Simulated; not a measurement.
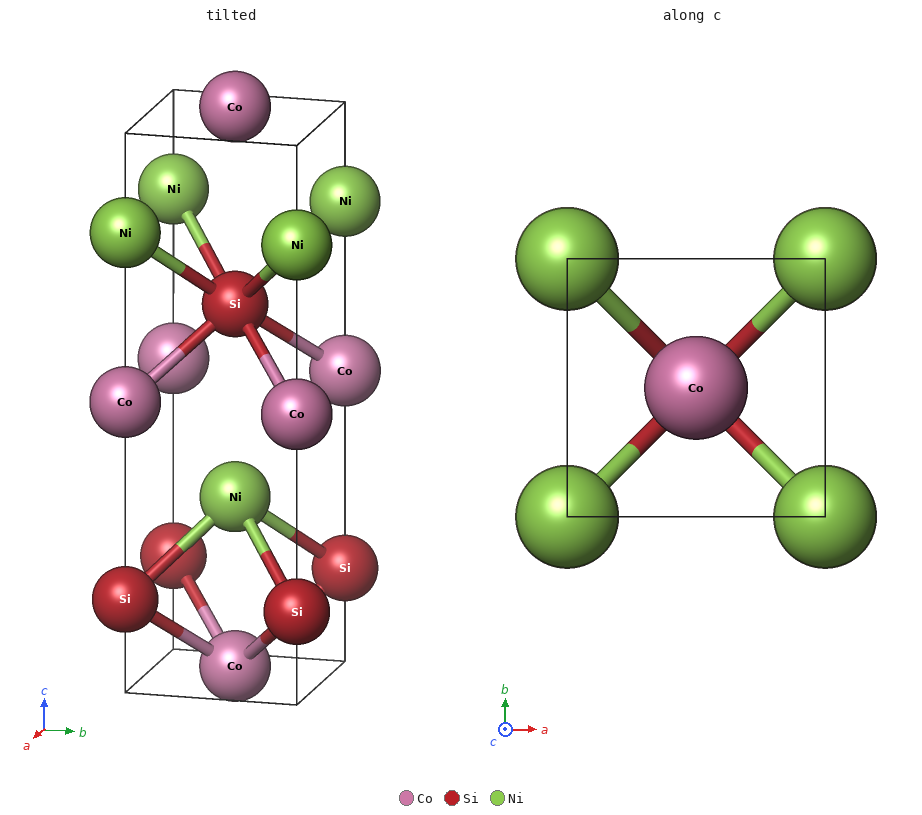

The image is a ball-and-stick drawing of a crystal, viewed slightly off an axis and along the c axis. One conventional unit cell is outlined, and atoms on its boundary appear in each equivalent place.

CoSiNi, space group I4mm (No. 107), a = 2.715 Å, b = 2.715 Å, c = 8.813 Å, α = 90.00°, β = 90.00°, γ = 90.00°. The structure comes from a random cell made by a generator, so it need not be a real form of the compound. Earlier steps of the study, as a rule a relaxation of our own, may have changed the cell and positions, so they can lie some per cent off the listed ones. It was run through an electronic-structure code as a DFT input.

This one geometry was computed with an electronic-structure code (DFT, plane waves, PAW) at three levels of theory: PBEsol, PBE and r2SCAN.

Which level gives the highest pressure at this volume, and what does that say about its equilibrium volume?

Highest: PBE (0.0 GPa), which points to the largest equilibrium volume. Lowest, with the smallest volume: PBEsol (-7.8 GPa) and r2SCAN (-7.9 GPa). Levels within 0.5 GPa of each other can't be told apart.

How does the band gap change with the level of theory?

All levels give a metal.

Collect the results in a table.

| level | cutoff (eV) | k-mesh of the run's cell | gap (eV) | pressure (GPa) |
| --- | --- | --- | --- | --- |
| PBEsol | 420 | 24×24×24 | metal | -7.8 |
| PBE | 420 | 24×24×24 | metal | 0.0 |
| r2SCAN | 500 | 24×24×24 | metal | -7.9 |

Gaps are taken on the k-mesh or band path of each run.

Wall-clock times with 3 atoms in the input: PBE single point, 83 s; PBEsol single point, 86 s; r2SCAN single point, 3 min. They ran on 4 threads of Arm Neoverse V1. Launch command: `dft run input.yaml --threads 4 --pin off --max-ram 8192MiB --backend cpu --events-out ev --progress --plain --runs-dir out`. This isn't a like-for-like benchmark. The hosts were shared, so the times are rough. The program was a development build.
